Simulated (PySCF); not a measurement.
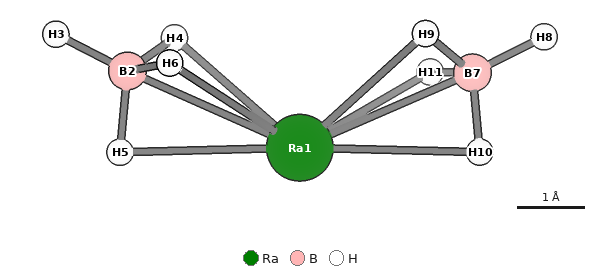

The structure (ball-and-stick view, seen at a tilt; atoms are numbered from 1 in the order of the input). Sticks mark near contacts.

# RaB2H8: single-point calculation

RaB2H8 (Ra(BH4)2), computed with RKS PBE0, Ra CRENBL with ECP78, B def2-SVP, H def2-SVP; non-relativistic Hamiltonian with a scalar-relativistic core potential; density fitting (PySCF 2.14.0).

It belongs to a series of runs on one base structure; here: finer grid at the relaxed geometry.

### The input
```python
mol = gto.M(atom='''
Ra    -0.00000     0.00000    -0.12310
B      2.60694    -0.00295     1.02130
H      3.68922     0.00746     1.56981
H      1.83341    -0.82793     1.56708
H      2.69429    -0.30928    -0.19033
H      2.05427     1.12399     1.08692
B     -2.60694     0.00295     1.02130
H     -3.68923    -0.00746     1.56980
H     -1.83341     0.82792     1.56708
H     -2.69428     0.30928    -0.19033
H     -2.05427    -1.12399     1.08693''',
    basis={'Ra': 'CRENBL', 'B': 'def2-SVP', 'H': 'def2-SVP'},
    ecp={'Ra': 'CRENBL'},
    charge=0, spin=0)
mf = dft.RKS(mol, xc='PBE0')
mf.grids.atom_grid = (75, 302)  # f atoms: at least (60, 302), unpruned
mf = mf.density_fit()  # Ra AutoAux, B def2-universal-JKFIT, H def2-universal-JKFIT
mf.conv_tol = 1e-09; mf.max_cycle = 55
mf.kernel(dm0)
```

The script is an equivalent of the set-up of the self-consistent field. The run itself was carried out by a driver, which started from the orbitals of the step before it where there was one and computed the further properties.

Launched with:
```bash
OMP_NUM_THREADS=2 python <driver script>
```

### The program's output
```
init E= -78.4946542677093
  HOMO = -0.292386448974176  LUMO = -0.0738827302255523  gap/eV = 5.94579
cycle= 1 E= -78.4946544431751  delta_E= -1.75e-07  |g|= 8.27e-05  |ddm|= 0.00457
  HOMO = -0.292372988191383  LUMO = -0.0738906133051707  gap/eV = 5.94521
cycle= 2 E= -78.4946544455623  delta_E= -2.39e-09  |g|= 3.41e-05  |ddm|= 0.000769
  HOMO = -0.292377883650838  LUMO = -0.0738851144947308  gap/eV = 5.94549
cycle= 3 E= -78.494654446025  delta_E= -4.63e-10  |g|= 1.05e-05  |ddm|= 0.000191
  HOMO = -0.292375180794919  LUMO = -0.0738868651500288  gap/eV = 5.94537
Extra cycle  E= -78.4946544460355  delta_E= -1.05e-11  |g|= 9.72e-06  |ddm|= 7.48e-05
converged SCF energy = -78.4946544460355
```

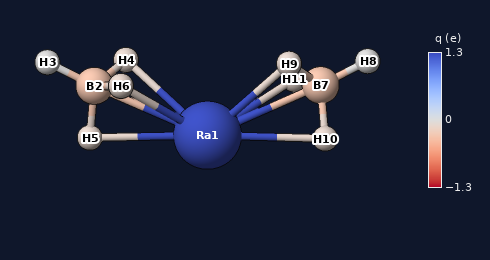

Mulliken charges, as the colour of each atom (ball-and-stick view, seen on its broad side; atoms are numbered from 1 in the order of the input). By element: Ra +1.27, B −0.31 and H −0.11 to 0.00 e.

### Key numbers

| quantity | value |
| --- | --- |
| outcome | converged |
| total energy | −78.494654 hartree |
| HOMO | −7.96 eV |
| LUMO | −2.01 eV |
| largest force (length of the vector) | 0.011 eV/Å |
| dipole moment | 6.84 D |
| hardware | 2 threads of Arm Neoverse V1, 24 GiB of memory available, shared host |
| wall time | 16 s (CPU time 31 s) |
| peak memory | 2.5 GiB |
